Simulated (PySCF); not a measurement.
Input

```
{"job": {"kind": "nmr", "xc": "PBE0", "basis": "pcSseg-1"}, "charge": 0, "multiplicity": 1}
O     -3.355858     0.034994    -1.320672
C     -2.375014     0.024203    -0.618112
C     -2.432884    -0.187521     0.887543
O     -1.215935     0.162766     1.492839
C     -0.101672    -0.308129     0.731077
C      1.165316     0.342587     1.261949
C      2.331411    -0.020245     0.354765
O      2.015467     0.415083    -0.954269
Si    -0.502522     0.181755    -1.076752
H     -3.217213     0.410903     1.354847
H     -2.660897    -1.255116     1.054878
H     -0.025427    -1.401595     0.864537
H      1.024488     1.422869     1.260014
H      1.378328     0.022290     2.282672
H      3.251583     0.468623     0.699258
H      2.482720    -1.107121     0.367191
H      2.643719     0.049570    -1.584769
H     -0.157093    -0.827397    -2.072468
H     -0.258321     1.580731    -1.391423
```

Launched as:

```sh
OMP_NUM_THREADS=1 python probes_run.py task.json out
```

Geometry: GFN2-xTB.

Method: PySCF 2.14.0, PBE0/pcSseg-1, SCF density, gas phase, non-relativistic.

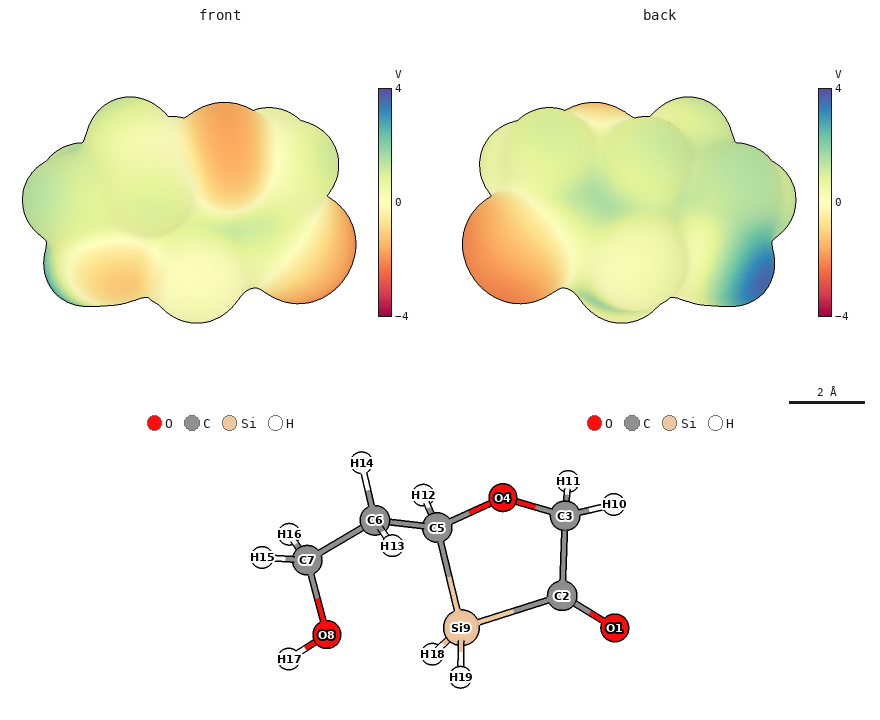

C$_{5}$H$_{10}$O$_{3}$Si (SMILES O=C1CO[C@H](CCO)[SiH2]1). The electrostatic potential painted on the density surface at 0.004 e/bohr³, seen from the front and from behind; the colour scale runs from red (negative) to blue (positive). The bare structure is drawn below in the same view.

Which sites attract a positive test charge, and which a negative one?

Answer. A positive charge is drawn to the negative regions and a negative charge to the positive ones. The most negative region (about −2.0 V) lies over O1, the most positive (about +3.5 V) over H17. O1 is a likely acceptor of a hydrogen bond.

The PBE0/pcSseg-1 NMR shielding run behind this (19 atoms in its input) took 89 s of wall time on one thread of Arm Neoverse N1, with a peak memory of 0.94 GiB. The host was shared with other jobs, which can slow a run.
